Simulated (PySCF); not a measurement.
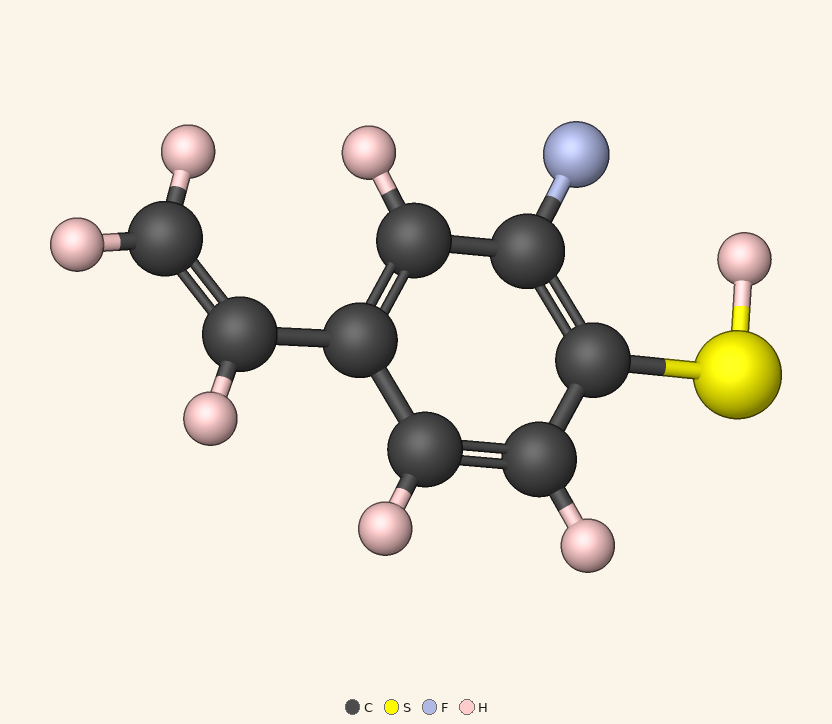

Rendered structure (ball-and-stick style).

Describe the molecule.

It has 17 atoms: 8 carbon, 7 hydrogen, 1 fluorine and 1 sulfur (C8H7FS). Its SMILES string is `C=Cc1ccc(S)c(F)c1`. Independent rings (smallest set): 1 of 6 members, 1 of them aromatic. Among its groups: alkene, thiol, C–F bond. All atoms lie on one plane. Coordination: 8 C trigonal planar; 1 S bent.

More results for the same structure follow; atom numbers are the same in all pictures, views and colours differ. The computed structure is the end point of a PBE0-D3(BJ)/def2-SVP optimisation. No frequency run is at hand to confirm it as a minimum.

**Geometry**

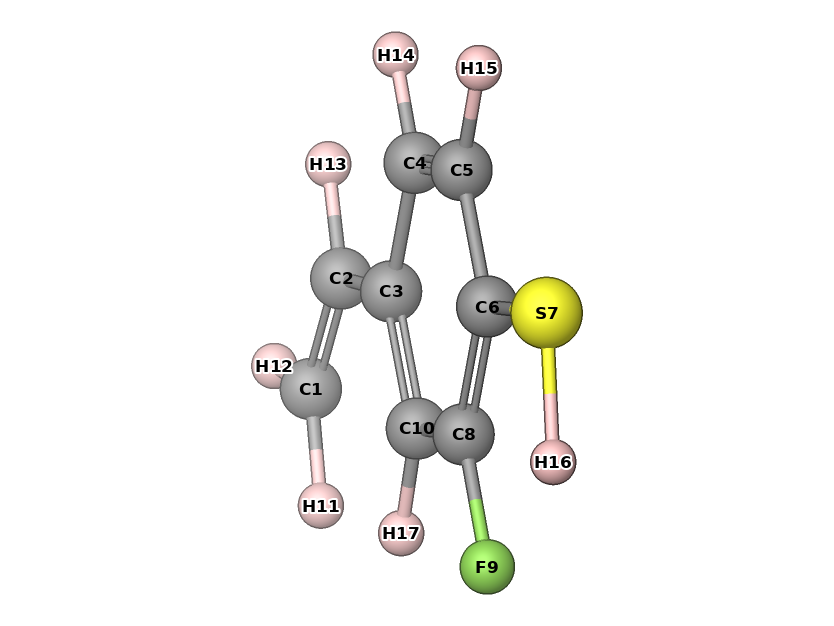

C2 lies behind C3. The molecule seen a little off the C3–C2 bond, C3 in front. Depth is shown by fading: the farther an atom, the more it takes the colour of the background. No frequency run is at hand to confirm it as a minimum.

**What is the torsion angle C4–C3–C2–C1? The sign is positive where the front bond must turn clockwise to cover the back bond.**

−179°, antiperiplanar (anti).

**Electronic properties**

No frequency run is at hand to confirm it as a minimum. Level of theory: PBE0/def2-SVPD, gas phase (PySCF 2.14.0). Excitations: vertical, linear response.

Predict the main results.

- dipole moment: 1.21 D
- HOMO energy (Kohn–Sham orbital): −6.30 eV
- LUMO energy (Kohn–Sham orbital): −1.46 eV
- HOMO–LUMO gap: 4.84 eV
- mean static polarisability: 126.2 bohr³
- lowest vertical singlet excitation: 4.31 eV
- its oscillator strength: 0.384

**Quadrupole coupling**

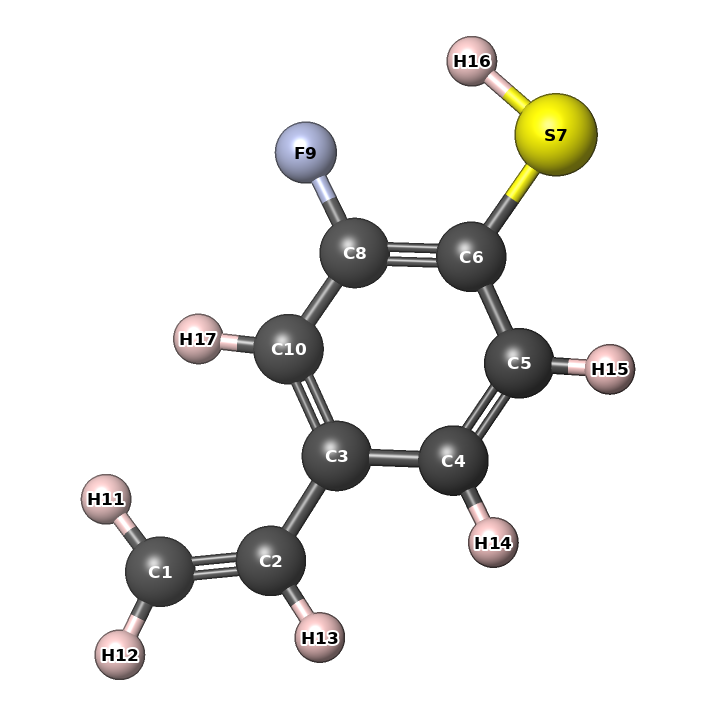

No frequency run is at hand to confirm it as a minimum. Electric field gradients from the ground-state density, PBE0/pcSseg-1 in chloroform (IEF-PCM) (PySCF 2.14.0), non-relativistic apart from any core potentials.

Give the largest field-gradient component, the quadrupole coupling constant and the asymmetry for 33S at S7 (Q = −67.81 mb), 2H at H11 (Q = 2.86 mb), 2H at H12 (Q = 2.86 mb).

```json
{"atom": "S7", "V_zz (a.u.)": "−2.585", "e²qQ/h (MHz)": "41.2", "η": "0.76"}
{"atom": "H11", "V_zz (a.u.)": "0.305", "e²qQ/h (MHz)": "0.205", "η": "0.06"}
{"atom": "H12", "V_zz (a.u.)": "0.307", "e²qQ/h (MHz)": "0.206", "η": "0.06"}
```

**Ring current**

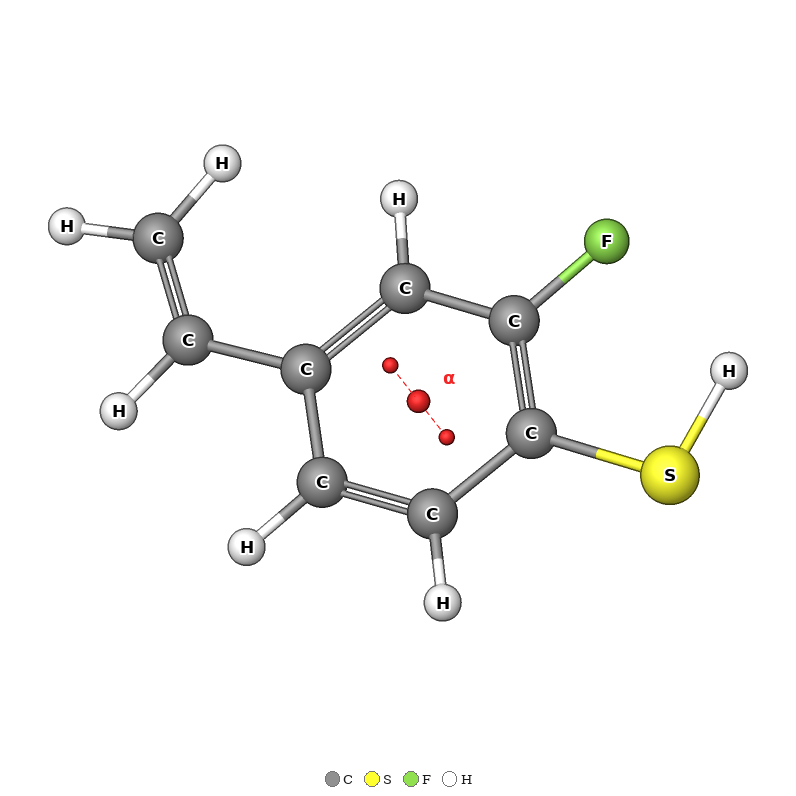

The small points mark where nucleus-independent chemical shifts (NICS) were computed: at the centre of each lettered ring and 1 Å above and below it. No frequency run is at hand to confirm it as a minimum. Method: GIAO PBE0/pcSseg-1 NMR shielding, non-relativistic, IEF-PCM chloroform (PySCF 2.14.0).

Give NICS(0), NICS(1) and the out-of-plane component NICS(1)zz for each ring (means of the two sides).

| ring | members | NICS(0) | NICS(1) | NICS(1)zz |
| --- | --- | --- | --- | --- |
| α | C6 | −8.9 | −10.3 | −23.2 |

Values in ppm.

**What do the values say about the ring currents?**

Ring α: diatropic, as in an aromatic ring. NICS is one index among several.

Wall times with 17 atoms in the input: PBE0/pcSseg-1 NMR shielding, 54 s; TDDFT PBE0/def2-SVPD, 82 s; PBE0-D3(BJ)/def2-SVP geometry optimisation, 1.7 min. They ran on one thread (processor not recorded). The times give a sense of scale, and aren't a controlled comparison.
